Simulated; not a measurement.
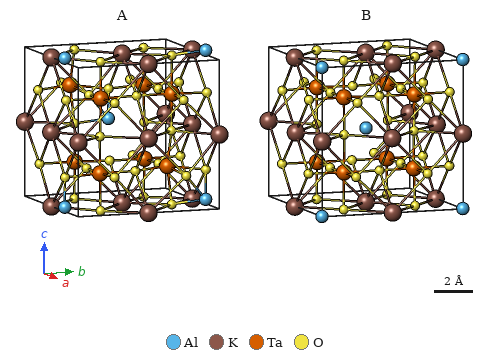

Two geometries of a defect cell of composition Al2K6Ta8O24, drawn at one scale. One is the start of a relaxation, the other its converged end. Style: ball-and-stick. Shown: the cell of the calculation (origin shifted), slightly off an axis.

Method: DFT, PBEsol, PAW, plane waves. Settings: plane-wave cutoff 420 eV; k-point mesh 1 × 1 × 1; mesh shifted by (0.25, 0.25, 0.25); no spin polarisation; atoms relaxed in a fixed cell; force threshold 0.03 eV/Å; at most 80 steps.

Q: Which of the two is the end point?

A: Structure A is the relaxed one. After 16 accepted moves (17 points after the start) the energy has fallen by 0.882 eV per cell of the calculation. The largest force component goes from 1.2 to 0.021 eV/Å. The line search rejected the trial step at point 8 of the run. An Al atom moves most: 0.93 Å roughly along [−1 −1 1]. By element the largest moves are Al 0.93 Å, O 0.24 Å, Ta 0.20 Å, K 0.06 Å. The cell doesn't change. Among the contacts that change: Al–O 2.825 → 1.957 Å, Al–O 2.870 → 2.003 Å, Al–O 2.769 → 2.003 Å, Al–Ta 3.491 → 2.768 Å. New bonds form: Al–O (2.77 → 2.00 Å), Al–O (2.81 → 1.96 Å), Al–O (2.82 → 1.96 Å), Al–O (2.83 → 1.96 Å). Among the angles between lasting bonds that change: O–Ta–O 179.8° → 161.7°, O–Ta–O 178.9° → 161.9°, O–Ta–O 89.4° → 73.7°.

Limits of the set-up: the periodic images lie only 8.0 Å apart, so the values are limited by the cell's size.

Cost: the PBEsol relaxation behind this (40 atoms in its input) took 42 s (wall time) on one NVIDIA H100 GPU, with 2 threads of AMD EPYC 7R13. The command was `dft run in.yaml --threads 2 --pin off --max-ram 30400MiB --runs-dir r --events-out ev --progress --plain --backend cuda --devices 0, --max-vram 18GiB`. The host was shared with other jobs. The program was a development build.
